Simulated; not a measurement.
# Where the states of amorphous BaB₈O₁₃ lie

Amorphous BaB₈O₁₃. The cell has 110 atoms. It was melted and quenched with a machine-learned potential, then relaxed with the functional used here. Computed with PBE (a plane-wave cutoff of 420 eV and the Γ point alone). The curves show what each element contributes.

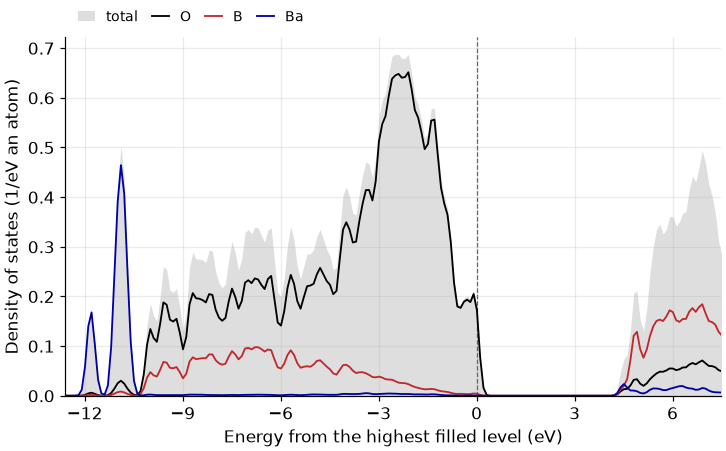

Filled and empty levels are 4.5 eV apart. Only the Γ point was run; other k-points may narrow this a little. The uppermost 1.5 eV of filled states are almost all O p. In the first eV above the gap, B p has the largest share (about 50 %). The coloured curves come from projections on atomic orbitals, which miss part of the empty states. PBE as a rule gives too small a gap. This cell is one sample of the disorder; single levels at the edges of the gap, and with them its width, differ from sample to sample.

The run (SCF and DOS, PBE, BaB8O13, 110 atoms, k-mesh 1×1×1, cutoff 420 eV) took 23 s on 4 threads of Arm Neoverse V2, shared host.
